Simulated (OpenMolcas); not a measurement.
**BN (SMILES B#N), step by step**

Aim: a single-point energy (triplet BN, ROHF/6-31G**), then the energy (triplet BN, CASSCF(8,8)/6-31G**), then a single-point energy (triplet BN, CASPT2(8,8)/6-31G**), then a single-point energy (triplet BN, CASPT2(8,8)/6-31G**) of BN. 

The calculation is run with OpenMolcas 26.06.

### 1 The molecule

The species is BN (2 atoms), meant as a triplet with charge 0. SMILES: `B#N`. The coordinates come from a PBE0-D4/def2-TZVP relaxation.

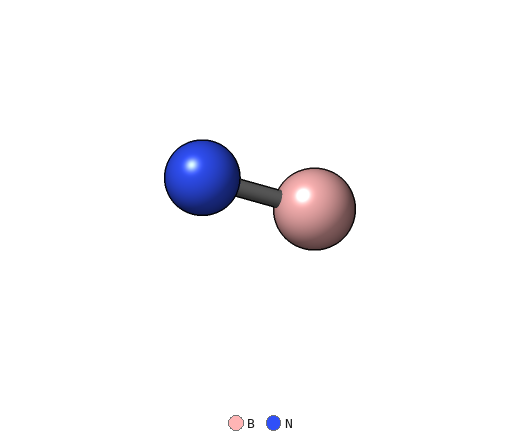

Viewed from a chosen angle; boron pink, nitrogen blue.

### 2 The energy at ROHF/6-31G(d,p) (RICD fitting, Cartesian functions, scramble 0.25) (run 1)

Input file step1.inp:

```
>>> EXPORT MOLCAS_PRINT=2
&gateway
coord
2
angstrom
B        0.000000       0.000000      -0.023520
N        0.000000       0.000000       1.291950
basis
6-31G**
group
NoSym
ricd
&seward
&scf
uhf
spin
3
scramble
0.25
prorbitals
1 1
&rasscf
fileorb
$Project.UnaOrb
spin
3
nactel
2 0 0
inactive
5
ras2
2
outorbitals
Canonical
orblisting
Nothing
```

Run with:

```
$ export MOLCAS_MEM=1860
$ pymolcas step1.inp > step1.log
```

Output:

```text
--- Start Module: gateway ---
[...]
--- Stop Module: gateway /rc=_RC_ALL_IS_WELL_ ---
[...]
      Basis functions           30
[...]
--- Start Module: scf ---
[...]
       Convergence after  22 Iterations
[...]
::    Total SCF energy                                -78.9894794297
[...]
      Total spin, S                                     1.0173814465
[...]
--- Stop Module: scf /rc=_RC_ALL_IS_WELL_ ---
--- Start Module: rasscf ---
[...]
      Number of active orbitals                  2
[...]
      Spin quantum number                      1.0
[...]
      Active orbitals                            2
[...]
      Number of CSFs                             1
[...]
      Number of root(s) required                 1
[...]
      Convergence after 13 iterations
[...]
      printout of CI-coefficients larger than  0.05 for root  1
      energy=     -78.985446
      conf/sym  11     Coeff  Weight
             1  uu   1.00000 1.00000
      Natural orbitals and occupation numbers for root  1
      sym 1:   1.000000   1.000000
      ************************************************************************************************************************
      *                                                    Final results                                                     *
[...]
::    RASSCF root number  1 Total energy:    -78.98544579
[...]
      Total electronic charge=   12.000000
      Total            charge=   -0.000000
[...]
      Dipole Moment (debye):
      Origin of the operator (angstrom)=    0.0000    0.0000    0.7129
                   X= -8.2568E-07               Y=  3.1814E-07               Z= -2.7578E+00           Total=  2.7578E+00
      Quadrupole Moment (debye*angstrom):
[...]
--- Stop Module: rasscf /rc=_RC_ALL_IS_WELL_ ---
[...]
```

Run time: 1.9 s. Hardware: 1 thread of Intel Xeon 6975P-C (Granite Rapids), shared host; peak memory 0.082 GiB.

### 3 A single-point energy at CASSCF(8,8)/6-31G(d,p) (RICD fitting, Cartesian functions) (run 2)

Input file step2.inp:

```
>>> EXPORT MOLCAS_PRINT=2

&GATEWAY
 COORD
 2
 angstrom
 B        0.000000       0.000000      -0.023520
 N        0.000000       0.000000       1.291950
 BASIS=6-31G**
 GROUP=NoSym
 RICD

&SEWARD

&RASSCF
 FILEORB=$CurrDir/step1.RasOrb
 SPIN=3
 NACTEL=8 0 0
 INACTIVE=2
 RAS2=8
 ORBLISTING=Nothing
 ORBAPPEAR=Compact
```

Run with:

```
$ export MOLCAS_MEM=1860
$ pymolcas step2.inp > step2.log
```

Output:

```text
--- Start Module: gateway ---
[...]
--- Stop Module: gateway /rc=_RC_ALL_IS_WELL_ ---
--- Start Module: seward ---
[...]
      Basis functions           30
--- Stop Module: seward /rc=_RC_ALL_IS_WELL_ ---
--- Start Module: rasscf ---
[...]
      Number of active orbitals                  8
[...]
      Spin quantum number                      1.0
[...]
      Active orbitals                            8
[...]
      Number of CSFs                          2352
[...]
      Number of root(s) required                 1
[...]
 ###    WARNING: Large orbital rotation.                                     ###
 ###############################################################################
      Molecular orbital  10 of symmetry 1 MO space 2  weight is    0.387665
[...]
      Convergence after 11 iterations
[...]
      printout of CI-coefficients larger than  0.05 for root  1
      energy=     -79.082134
      conf/sym  11111111     Coeff  Weight
             1  222uu000   0.96315 0.92766
            11  2u2200u0  -0.06471 0.00419
            23  22uduu00  -0.05654 0.00320
            47  2ud2uu00  -0.06613 0.00437
            82  22uu0du0  -0.09488 0.00900
           246  220uu200  -0.12677 0.01607
      Natural orbitals and occupation numbers for root  1
      sym 1:   1.987442   1.964019   1.932779   1.006968   0.984002   0.070431   0.034344   0.020015
      ************************************************************************************************************************
      *                                                    Final results                                                     *
[...]
::    RASSCF root number  1 Total energy:    -79.08213412
[...]
      Total electronic charge=   12.000000
      Total            charge=   -0.000000
[...]
      Dipole Moment (debye):
      Origin of the operator (angstrom)=    0.0000    0.0000    0.7129
                   X= -2.2859E-10               Y=  8.6149E-11               Z= -1.7602E+00           Total=  1.7602E+00
      Quadrupole Moment (debye*angstrom):
[...]
--- Stop Module: rasscf /rc=_RC_ALL_IS_WELL_ ---
[...]
```

It took 1.5 s on 1 thread of Intel Xeon 6975P-C (Granite Rapids), shared host; peak memory 0.082 GiB.

### 4 A single-point energy at CASPT2(8,8)/6-31G(d,p) (RICD fitting, Cartesian functions, ipea shift 0.25 Eh, pt2 variant SS) (run 3)

Input file step3.inp:

```
&GATEWAY
  Coord
  2
  angstrom
  B        0.000000       0.000000      -0.023520
  N        0.000000       0.000000       1.291950
  Basis
  6-31G**
  Group
  NoSym
  RICD

&SEWARD

&RASSCF
  FileOrb
  $CurrDir/step2.RasOrb
  Spin
  3
  Nactel
  8 0 0
  Inactive
  2
  Ras2
  8
  OrbListing
  Nothing
  OrbAppear
  Compact

&CASPT2
  Imaginary
  0.2
```

Run with:

```
$ export MOLCAS_MEM=1860
$ pymolcas step3.inp > step3.log
```

Output:

```text
--- Start Module: gateway ---
[...]
--- Stop Module: gateway /rc=_RC_ALL_IS_WELL_ ---
[...]
      Basis functions           30
[...]
--- Start Module: rasscf ---
[...]
      Number of active orbitals                  8
[...]
      Spin quantum number                      1.0
[...]
      Active orbitals                            8
[...]
      Number of CSFs                          2352
[...]
      Number of root(s) required                 1
[...]
      Convergence after  6 iterations
[...]
      printout of CI-coefficients larger than  0.05 for root  1
      energy=     -79.082134
      conf/sym  11111111     Coeff  Weight
             1  222uu000  -0.96315 0.92765
            11  2u2200u0   0.06471 0.00419
            23  22uduu00   0.05655 0.00320
            47  2ud2uu00   0.06614 0.00437
            82  22uu0du0   0.09488 0.00900
           246  220uu200   0.12678 0.01607
      Natural orbitals and occupation numbers for root  1
      sym 1:   1.987443   1.964018   1.932769   1.006968   0.984001   0.070441   0.034344   0.020014
      ************************************************************************************************************************
      *                                                    Final results                                                     *
[...]
::    RASSCF root number  1 Total energy:    -79.08213412
[...]
      Total electronic charge=   12.000000
      Total            charge=   -0.000000
[...]
      Dipole Moment (debye):
      Origin of the operator (angstrom)=    0.0000    0.0000    0.7129
                   X= -3.1634E-11               Y=  1.1557E-11               Z= -1.7601E+00           Total=  1.7601E+00
      Quadrupole Moment (debye*angstrom):
[...]
--- Stop Module: rasscf /rc=_RC_ALL_IS_WELL_ ---
--- Start Module: caspt2 ---
[...]
      E2 (Variational):          -0.1030941076
      Total energy:             -79.1852282256
[...]
      Reference weight:           0.96996
[...]
::    CASPT2 Root  1     Total energy:    -79.18522823
[...]
--- Stop Module: caspt2 /rc=_RC_ALL_IS_WELL_ ---
[...]
```

It took 1.7 s on 1 thread of Intel Xeon 6975P-C (Granite Rapids), shared host; peak memory 0.082 GiB.

### 5 The distorted shape: the energy at CASPT2(8,8)/6-31G(d,p) (RICD fitting, Cartesian functions, ipea shift 0.25 Eh, pt2 variant SS) (run 4)

Input file step4.input:

```
* BN CASPT2

&GATEWAY
  Coord
  2
  angstrom
  B        0.000000       0.000000      -0.681250
  N        0.000000       0.000000       1.291950
  Basis = 6-31G**
  Group = NoSym
  RICD

&SEWARD

&RASSCF
  FileOrb = $CurrDir/step2.RasOrb
  Spin = 3
  Nactel = 8 0 0
  Inactive = 2
  Ras2 = 8
  OrbListing = Nothing
  OrbAppear = Compact

&CASPT2
  Imaginary = 0.2
```

Run with:

```
$ export MOLCAS_MEM=1860
$ pymolcas step4.input > step4.log
```

Output:

```text
--- Start Module: gateway ---
[...]
--- Stop Module: gateway /rc=_RC_ALL_IS_WELL_ ---
[...]
      Basis functions           30
[...]
--- Start Module: rasscf ---
[...]
      Number of active orbitals                  8
[...]
      Spin quantum number                      1.0
[...]
      Active orbitals                            8
[...]
      Number of CSFs                          2352
[...]
      Number of root(s) required                 1
[...]
      Convergence after 10 iterations
[...]
      printout of CI-coefficients larger than  0.05 for root  1
      energy=     -78.967457
      conf/sym  11111111     Coeff  Weight
             1  222uu000  -0.88197 0.77787
            11  2u2200u0   0.07149 0.00511
            23  22uduu00  -0.06187 0.00383
            32  2u2du00u  -0.11016 0.01214
            47  2ud2uu00   0.12107 0.01466
            78  22uudu00   0.13782 0.01899
[...]
      Natural orbitals and occupation numbers for root  1
      sym 1:   1.987072   1.882832   1.769737   1.001029   0.979595   0.239134   0.065912   0.074688
      ************************************************************************************************************************
      *                                                    Final results                                                     *
[...]
::    RASSCF root number  1 Total energy:    -78.96745725
[...]
      Total electronic charge=   12.000000
      Total            charge=   -0.000000
[...]
      Dipole Moment (debye):
      Origin of the operator (angstrom)=    0.0000    0.0000    0.4234
                   X= -1.3565E-06               Y= -3.5827E-06               Z= -1.1121E+00           Total=  1.1121E+00
      Quadrupole Moment (debye*angstrom):
[...]
--- Stop Module: rasscf /rc=_RC_ALL_IS_WELL_ ---
--- Start Module: caspt2 ---
[...]
      E2 (Variational):          -0.1073586627
      Total energy:             -79.0748159091
[...]
      Reference weight:           0.96501
[...]
::    CASPT2 Root  1     Total energy:    -79.07481591
[...]
--- Stop Module: caspt2 /rc=_RC_ALL_IS_WELL_ ---
[...]
```

Run time: 1.9 s. Hardware: 1 thread of Intel Xeon 6975P-C (Granite Rapids), shared host; peak memory 0.082 GiB.

### 6 All runs side by side

```
run                                                                                        level  scramble      active rule       partner  energy (Eh)  dipole moment (D) of the reference  wall time
  1                              ROHF/6-31G** (RICD fitting, Cartesian functions, scramble 0.25)      0.25                –          base   -78.985446                                2.76      1.9 s
  2                                      CASSCF(8,8)/6-31G** (RICD fitting, Cartesian functions)         –  frontier window          base   -79.082134                                1.76      1.5 s
  3  CASPT2(8,8)/6-31G** (RICD fitting, Cartesian functions, ipea shift 0.25 Eh, pt2 variant SS)         –  frontier window          base   -79.185228                                1.76      1.7 s
  4  CASPT2(8,8)/6-31G** (RICD fitting, Cartesian functions, ipea shift 0.25 Eh, pt2 variant SS)         –  frontier window  B1–N2 1.97 Å   -79.074816                                1.11      1.9 s
```

### 7 What came out

```
                                       quantity         value
                  distorted shape: total energy  -79.07482 Eh
distorted shape: dipole moment (CASSCF density)        1.11 D
```

What this shows: Below the ROHF energy at the same shape and in the same basis (6-31G**): CASSCF(8,8) -96.7 mEh; CASPT2(8,8) -199.8 mEh. Active-space methods hold only the correlation inside their space unless a perturbation or CI step follows. All runs together took 6.9 s, the longest 1.9 s.
